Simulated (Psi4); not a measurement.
## Excited-state calculation of SnNH2F

The run: excited-state calculation of SnNH2F, SMILES [NH2][Sn][F]. Method and program: TDA (PBE0)/def2-TZVPD, RKS, core potentials def2 (Psi4 1.11).

The geometry comes from this level: PBE0-D4/def2-TZVP.

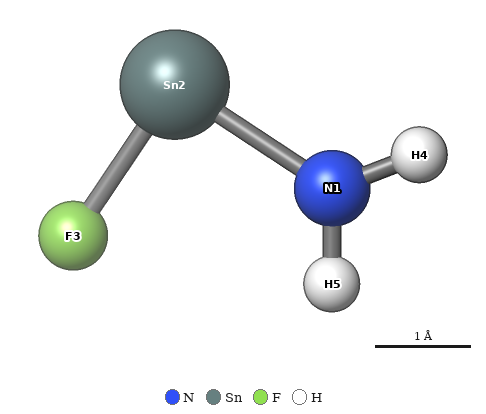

Figure 1. The input geometry (ball-and-stick view, seen at a tilt; atoms are numbered from 1 in the order of the input). Sticks mark near contacts. Bond lengths as drawn: F–Sn 1.95 Å, H–N 1.01 Å and N–Sn 2.00 Å.

### The input (input.inp)
```python
memory 1.6 GB

molecule geom {
  0 1
  N     -0.57239804     0.93635929    -0.74322928
  Sn     0.64042818    -0.10147829     2.68945822
  F      1.82717619    -3.35596462     1.42542042
  H     -1.41124747     2.58760198    -1.18882671
  H     -0.38966153    -0.20579117    -2.26124628
  units bohr
  symmetry c1
}

set basis def2-TZVPD
set puream true
set scf_type df
set dft_radial_points 99
set dft_spherical_points 590
set save_jk true

from psi4.driver.procrouting.response.scf_response import tdscf_excitations
E, wfn = energy("pbe0", return_wfn=True)
states = tdscf_excitations(wfn, states=3, tda=True)
print_variables()
```

Run on 1 thread of Intel Xeon (Emerald Rapids), 16 GiB of memory available, shared host.

Command:
```bash
psi4 input.inp input.out -n 1
```

### What the program printed
```
Psi4 1.11 release

   => Loading Basis Set <=

    Name: DEF2-TZVPD
    Role: ORBITAL
    Keyword: BASIS

    !!!  WARNING: ECP capability is in beta. Please check occupations closely.  !!!

         ---------------------------------------------------------
                                   SCF
                              RKS Reference
                        1 Threads,   1525 MiB Core
         ---------------------------------------------------------

  ==> Geometry <==

    Molecular point group: c1
    Full point group: C1

    Geometry (in Bohr), charge = 0, multiplicity = 1:

       Center              X                  Y                   Z               Mass
    ------------   -----------------  -----------------  -----------------  -----------------
         N           -1.228687001080     1.326324071633    -2.909957676770    14.003074004430
         SN          -0.015860781080     0.288486491633     0.522729823230   119.902201630000
         F            1.170887228920    -2.965999838367    -0.741307976770    18.998403162730
         H           -2.067536431080     2.977566761633    -3.355555106770     1.007825032230
         H           -1.045950491080     0.184173611633    -4.427974676770     1.007825032230

  Running in c1 symmetry.

  Rotational constants: A =      0.31349  B =      0.22786  C =      0.13195 [cm^-1]
  Rotational constants: A =   9398.24770  B =   6831.00099  C =   3955.78628 [MHz]
  Nuclear repulsion =  125.308125082979871

  Charge       = 0
  Multiplicity = 1
  Electrons    = 40
  Nalpha       = 20
  Nbeta        = 20

  ==> Algorithm <==

  SCF Algorithm Type is DF.
  DIIS enabled.
  MOM disabled.
  Fractional occupation disabled.
  Guess Type is SAD.
  Energy threshold   = 1.00e-06
  Density threshold  = 1.00e-06
  Integral threshold = 1.00e-12

  ==> Primary Basis <==

  Basis Set: DEF2-TZVPD
    Blend: DEF2-TZVPD
    Number of shells: 55
    Number of basis functions: 151
    Number of Cartesian functions: 173
    Spherical Harmonics?: true
    Max angular momentum: 3

  Core potential: DEF2-TZVPD
    Number of shells: 4
    Number of ECP primitives: 18
    Number of ECP core electrons: 28
    Max angular momentum: 3

  ==> DFT Potential <==

   => LibXC <=

    Version 7.1.2

   => Composite Functional: PBE0 <=

    PBE0 Hyb-GGA Exchange-Correlation Functional

    Deriv               =              1
    GGA                 =           TRUE
    Meta                =          FALSE

    Exchange Hybrid     =           TRUE
    MP2 Hybrid          =          FALSE

   => Exchange Functionals <=

    0.7500   Perdew, Burke & Ernzerhof

   => Exact (HF) Exchange <=

    0.2500               HF

   => Correlation Functionals <=

    1.0000   Perdew, Burke & Ernzerhof

   => LibXC Density Thresholds  <==

    XC_HYB_GGA_XC_PBEH:  1.00E-15

   => Molecular Quadrature <=

    Radial Scheme          =       TREUTLER
    Pruning Scheme         =           NONE
    Nuclear Scheme         =       TREUTLER

    Blocking Scheme        =         OCTREE
    BS radius alpha        =              1
    Pruning alpha          =              1
    Radial Points          =             99
    Spherical Points       =            590
    Total Points           =         281514
    Total Blocks           =           2132
    Max Points             =            256
    Max Functions          =            148
    Weights Tolerance      =       1.00E-15

   => Loading Basis Set <=

    Name: (DEF2-TZVPD AUX)
    Role: JKFIT
    Keyword: DF_BASIS_SCF

  ==> Integral Setup <==

  DFHelper Memory: AOs need 0.076 GiB; user supplied 0.130 GiB.
  SCF_SUBTYPE=INCORE selected. In-core MEM_DF algorithm will be used.
  Using in-core AOs.

  ==> MemDFJK: Density-Fitted J/K Matrices <==

    J tasked:                   Yes
    K tasked:                   Yes
    wK tasked:                   No
    Memory [MiB]:               133
    Algorithm:                 Core
    Schwarz Cutoff:           1E-12
    Mask sparsity (%):       1.0350
    Fitting Condition:        1E-10

   => Auxiliary Basis Set <=

  Basis Set: (DEF2-TZVPD AUX)
    Blend: DEF2-UNIVERSAL-JKFIT
    Number of shells: 108
    Number of basis functions: 408
    Number of Cartesian functions: 535
    Spherical Harmonics?: true
    Max angular momentum: 5

  Cached 100.0% of DFT collocation blocks in 0.987 [GiB].

  Minimum eigenvalue in the overlap matrix is 1.8136805050E-04.
  Reciprocal condition number of the overlap matrix is 2.2073346877E-05.
    Using symmetric orthogonalization.

  ==> Pre-Iterations <==

  SCF Guess: Superposition of Atomic Densities via on-the-fly atomic UHF (no occupation information).

   -------------------------
    Irrep   Nso     Nmo
   -------------------------
     A        151     151
   -------------------------
    Total     151     151
   -------------------------

  ==> Iterations <==

                           Total Energy        Delta E     RMS |[F,P]|

   @DF-RKS iter SAD:  -368.45220142052494   -3.68452e+02   0.00000e+00
   @DF-RKS iter   1:  -369.55468695012547   -1.10249e+00   7.58547e-03 DIIS/ADIIS
   @DF-RKS iter   2:  -368.09082766972665    1.46386e+00   1.24147e-02 DIIS/ADIIS
   @DF-RKS iter   3:  -370.01226918072763   -1.92144e+00   2.48110e-03 DIIS/ADIIS
   @DF-RKS iter   4:  -370.07639899325414   -6.41298e-02   8.41958e-04 DIIS/ADIIS
   @DF-RKS iter   5:  -370.07941946765413   -3.02047e-03   5.15478e-04 DIIS/ADIIS
   @DF-RKS iter   6:  -370.08129997560616   -1.88051e-03   1.18139e-04 DIIS/ADIIS
   @DF-RKS iter   7:  -370.08142379050554   -1.23815e-04   2.79760e-05 DIIS
   @DF-RKS iter   8:  -370.08143165601166   -7.86551e-06   4.46184e-06 DIIS
   @DF-RKS iter   9:  -370.08143182931468   -1.73303e-07   1.12308e-06 DIIS
   @DF-RKS iter  10:  -370.08143184408726   -1.47726e-08   1.20708e-07 DIIS
  Energy and wave function converged.

  ==> Post-Iterations <==

   Electrons on quadrature grid:
      Ntotal   =   40.0000039940 ; deviation = 3.994e-06

    Orbital Energies [Eh]
    ---------------------

    Doubly Occupied:

       1A    -24.697232     2A    -14.370195     3A     -5.148162
       4A     -3.485830     5A     -3.479605     6A     -3.474802
       7A     -1.144613     8A     -1.050796     9A     -1.047635
      10A     -1.043286    11A     -1.038497    12A     -1.029109
      13A     -0.851167    14A     -0.507302    15A     -0.497143
      16A     -0.401742    17A     -0.381944    18A     -0.374423
      19A     -0.284978    20A     -0.281145

    Virtual:

      21A     -0.071757    22A     -0.019283    23A      0.006023
      24A      0.023897    25A      0.062769    26A      0.071885
      27A      0.080700    28A      0.086056    29A      0.090467
      30A      0.108774    31A      0.110628    32A      0.139663
      33A      0.141451    34A      0.158010    35A      0.171962
      36A      0.194118    37A      0.202319    38A      0.208494
      39A      0.211946    40A      0.213275    41A      0.239346
      42A      0.273733    43A      0.289652    44A      0.295793
      45A      0.310461    46A      0.310873    47A      0.324365
      48A      0.348590    49A      0.368521    50A      0.381872
      51A      0.404317    52A      0.437568    53A      0.450814
      54A      0.457682    55A      0.461239    56A      0.532545
      57A      0.585708    58A      0.604435    59A      0.624969
      60A      0.629605    61A      0.640893    62A      0.650978
      63A      0.681445    64A      0.720637    65A      0.758448
      66A      0.779965    67A      0.791350    68A      0.813300
      69A      0.832353    70A      0.875161    71A      0.877627
      72A      0.899574    73A      0.919827    74A      0.989949
      75A      1.016198    76A      1.024590    77A      1.079922
      78A      1.086574    79A      1.135894    80A      1.143166
      81A      1.175931    82A      1.179240    83A      1.195691
      84A      1.225301    85A      1.271528    86A      1.315431
      87A      1.429496    88A      1.436070    89A      1.452534
      90A      1.491211    91A      1.731345    92A      1.911374
      93A      1.929493    94A      1.992759    95A      2.215499
      96A      2.284842    97A      2.297263    98A      2.303071
      99A      2.331929   100A      2.337631   101A      2.357736
     102A      2.362262   103A      2.363580   104A      2.388831
     105A      2.401207   106A      2.457550   107A      2.519868
     108A      2.577010   109A      2.621023   110A      2.697001
     111A      2.736373   112A      2.764166   113A      2.927491
     114A      3.145620   115A      3.373930   116A      3.443084
     117A      3.522460   118A      3.617538   119A      3.782033
     120A      4.022589   121A      4.226496   122A      4.273387
     123A      4.273456   124A      4.303490   125A      4.453209
     126A      4.778310   127A      4.797015   128A      4.856760
     129A      4.979055   130A      5.121514   131A      5.366077
     132A      5.819587   133A      6.945931   134A      6.950202
     135A      6.950397   136A      6.954621   137A      6.991912
     138A      7.005090   139A      7.073981   140A      8.536084
     141A      8.555728   142A      8.573153   143A      8.627590
     144A      8.787815   145A     32.094286   146A     36.459408
     147A     36.795014   148A     37.074780   149A     37.182046
     150A     57.207163   151A    113.689152

    Final Occupation by Irrep:
              A
    DOCC [    20 ]
    NA   [    20 ]
    NB   [    20 ]

  @DF-RKS Final Energy:  -370.08143184408726

   => Energetics <=

    Nuclear Repulsion Energy =            125.3081250829798705
    One-Electron Energy =                -842.2375350709907025
    Two-Electron Energy =                 374.3045388724905820
    DFT Exchange-Correlation Energy =     -27.4565607285670765
    Empirical Dispersion Energy =           0.0000000000000000
    VV10 Nonlocal Energy =                  0.0000000000000000
    Total Energy =                       -370.0814318440872626

Computation Completed

Properties will be evaluated at   0.000000,   0.000000,   0.000000 [a0]

Properties computed using the SCF density matrix

 Multipole Moments:

 ------------------------------------------------------------------------------------
     Multipole            Electronic (a.u.)      Nuclear  (a.u.)        Total (a.u.)
 ------------------------------------------------------------------------------------

 L = 1.  Multiply by 2.5417464519 to convert [e a0] to [Debye]
 Dipole X            :          1.0852739           -1.5252481           -0.4399741
 Dipole Y            :          8.9548861           -7.9012869            1.0535993
 Dipole Z            :         23.4781568          -23.3249492            0.1532076
 Magnitude           :                                                    1.1520075

 ------------------------------------------------------------------------------------

	total time  =         13 seconds =       0.22 minutes

******************************************************************************************
**********                               WARNING                                **********
**********       The names of excited state variables changed between 1.5       **********
**********     and 1.6. For a quick solution, remove the symmetry specifier     **********
**********   from the variable name. For full details, see 'Notes on Psivars'   **********
**********                        in the documentation.                         **********
******************************************************************************************

         ---------------------------------------------------------
                         TDSCF excitation energies
         ---------------------------------------------------------

  ==> Options <==

     Residual threshold  : 1.0000e-04
     Initial guess       : denominators
     Reference           : RHF
     Solver type         : TDA (Davidson)

  ==> Requested Excitations <==

      3 singlet states with A symmetry

  ==> Seeking the lowest 3 singlet states with A symmetry

                         Generalized Davidson Solver

  ==> Options <==

    Max number of iterations        = 60
    Eigenvector tolerance           = 1.0000e-04
    Max number of expansion vectors = 600

  => Iterations <=
                           Max[D[value]]     Max[|R|]   # vectors
  DavidsonSolver iter   1:   2.13730e-01  1.43509e-01     12
  DavidsonSolver iter   2:   1.87871e-02  2.78840e-02     15
  DavidsonSolver iter   3:   7.22079e-04  4.28416e-03     18
  DavidsonSolver iter   4:   2.15480e-05  1.22720e-03     21
  DavidsonSolver iter   5:   8.85995e-07  2.56000e-04     24
  DavidsonSolver iter   6:   3.50552e-08  4.96212e-05     25      Converged

******************************************************************************************
**********                               WARNING                                **********
**********  Length-gauge rotatory strengths are **NOT** gauge-origin invariant  **********
******************************************************************************************

                                    Excitation Energy         Total Energy        Oscillator Strength             Rotatory Strength
     #   Sym: GS->ES (Trans)        au              eV              au          au (length)    au (velocity)    au (length)    au (velocity)
    ---- -------------------- --------------- --------------- --------------- --------------- --------------- --------------- ---------------
     1        A->A (1 A)       0.18117         4.92984        -369.90026       0.1368          0.0235         -0.0001         -0.0000
     2        A->A (1 A)       0.18863         5.13299        -369.89280       0.0637          0.0003          0.0001          0.0000
     3        A->A (1 A)       0.21235         5.77840        -369.86908       0.0092          0.0127         -0.0000         -0.0000

Contributing excitations
Only contributions with abs(coeff) > 1.00e-01 will be printed:

Excited State    1 (1 A):   0.18117 au   251.50 nm f = 0.1368
  Sums of squares: Xssq =  1.000000e+00
     19a  ->  21a    -0.981443 (96.323%)

Excited State    2 (1 A):   0.18863 au   241.54 nm f = 0.0637
  Sums of squares: Xssq =  1.000000e+00
     19a  ->  22a    -0.205633 ( 4.229%)
     19a  ->  23a    -0.143811 ( 2.068%)
     20a  ->  21a     0.945446 (89.387%)

Excited State    3 (1 A):   0.21235 au   214.56 nm f = 0.0092
  Sums of squares: Xssq =  1.000000e+00
     20a  ->  22a     0.995435 (99.089%)

******************************************************************************************
**********                               WARNING                                **********
**********       The names of excited state variables changed between 1.5       **********
**********     and 1.6. For a quick solution, remove the symmetry specifier     **********
**********   from the variable name. For full details, see 'Notes on Psivars'   **********
**********                        in the documentation.                         **********
******************************************************************************************

  Variable Map:
  ----------------------------------------------------------------------------
  "CURRENT ENERGY"              =>    -370.081431844087
  "CURRENT REFERENCE ENERGY"    =>    -370.081431844087
  "DD SOLVATION ENERGY"         =>       0.000000000000
  "DFT FUNCTIONAL TOTAL ENERGY" =>    -370.081431844087
  "DFT TOTAL ENERGY"            =>    -370.081431844087
  "DFT VV10 ENERGY"             =>       0.000000000000
  "DFT XC ENERGY"               =>     -27.456560728567
  "GRID ELECTRONS ALPHA"        =>      20.000001996981
  "GRID ELECTRONS BETA"         =>      20.000001996981
  "GRID ELECTRONS TOTAL"        =>      40.000003993961
  "NUCLEAR REPULSION ENERGY"    =>     125.308125082980
  "ONE-ELECTRON ENERGY"         =>    -842.237535070991
  "PCM POLARIZATION ENERGY"     =>       0.000000000000
  "PE ENERGY"                   =>       0.000000000000
  "SCF ITERATION ENERGY"        =>    -370.081431844087
  "SCF ITERATIONS"              =>      10.000000000000
  "SCF TOTAL ENERGY"            =>    -370.081431844087
  "TWO-ELECTRON ENERGY"         =>     374.304538872491
  "XC GRID RADIAL POINTS"       =>      99.000000000000
  "XC GRID SPHERICAL POINTS"    =>     590.000000000000
  "XC GRID TOTAL POINTS"        =>  281514.000000000000

  Array Variable Map:
  ----------------------------------------------------------------------------
  "CURRENT DIPOLE"              =>      -0.439974120547 ... 0.153207635724 1 by 3
  "SCF DIPOLE"                  =>      -0.439974120547 ... 0.153207635724 1 by 3
  "SCF TOTAL ENERGIES"          =>    -368.452201420525 ... -370.081431844087 1 by 11

    Psi4 run time: 0:00:33.52
```

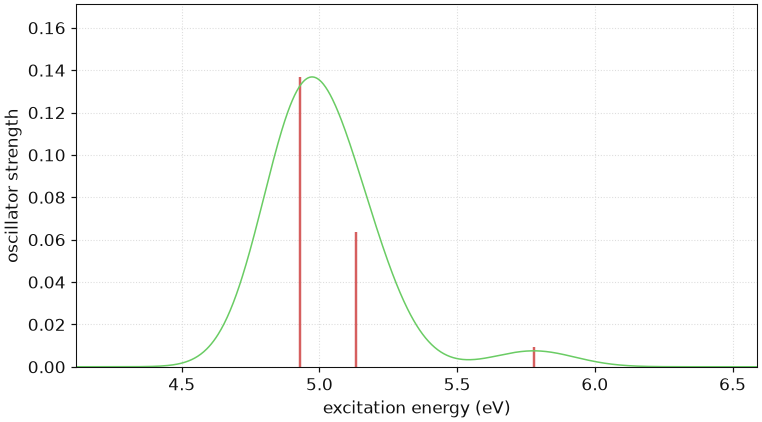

Figure 2. Computed excitations as sticks (degenerate states added up, dark ones marked on the axis), with a Gaussian envelope of 0.35 eV full width at half maximum, scaled to the tallest. Of the 3 states the lowest lies at 4.93 eV (f = 0.137); the strongest line is at 4.93 eV, or 251 nm (f = 0.137).

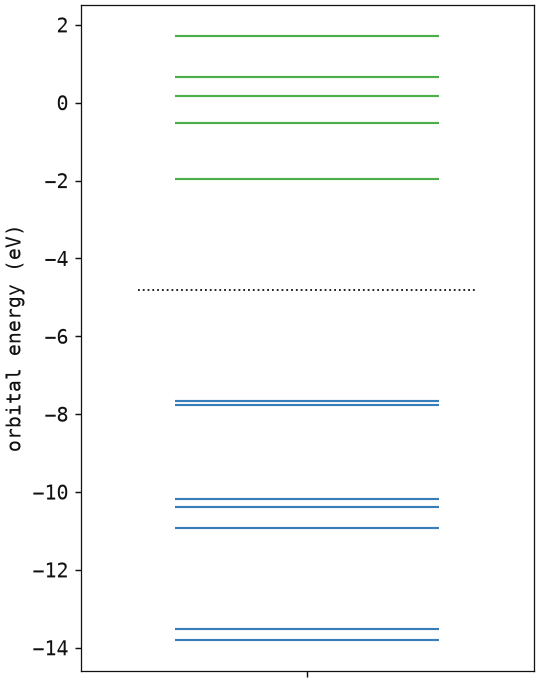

Figure 3. Orbital energies near the frontier; the dotted line parts filled from empty levels, and levels within 0.02 eV of each other stand side by side. Highest filled −7.65 eV, lowest empty −1.95 eV, 5.70 eV apart.

### Key numbers

| quantity | value |
| --- | --- |
| outcome | converged |
| total energy | −370.081432 hartree |
| basis functions | 151 |
| HOMO | −7.65 eV |
| LUMO | −1.95 eV |
| dipole moment | 2.93 D |
| lowest excitation | 4.93 eV |
| wall time | 35 s |
| peak memory | 1.3 GiB |
